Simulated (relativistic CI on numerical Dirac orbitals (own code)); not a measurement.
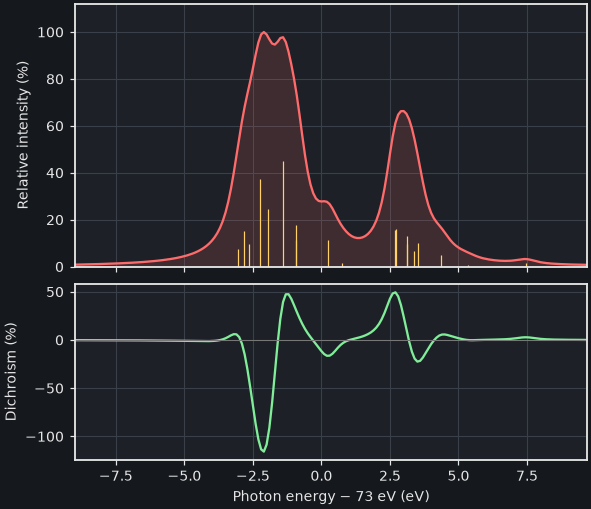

M₂,₃ X-ray absorption of Ni²⁺, [Ar] 3d⁸, in a field of Oh symmetry with 10Dq = 27,750 cm⁻¹. Sticks are the strongest transitions, on a scale of their own. Multiplet model: relativistic Dirac–Coulomb–Breit theory, one configuration a step, Slater integrals scaled by 0.8, 300 K, Voigt broadening (Lorentzian 0.8 eV, Gaussian 0.3 eV full widths), computed with a radial Dirac CI code. Dichroism is for the ground state at zero temperature, magnetised by an exchange field of 10 meV on Sz.

> Describe the spectrum.

The main maxima lie at 70.9 eV (100), 71.6 eV (98) and 76.0 eV (66), heights in % of the largest; the centroid is at 72.8 eV. The ground state has S = 1.00. The circular dichroism (Δm = −1 less Δm = +1) is largest at 70.9 eV, −116 % of the isotropic maximum. The magnetised ground state has ⟨Lz⟩ = −0.09 and ⟨Sz⟩ = −1.00.

Known limits: free-ion energies, so absolute edge positions are off by a few eV from solids; core and valence shell share one n, so the strongest features autoionise and are far broader and can lie several eV off in experiment.
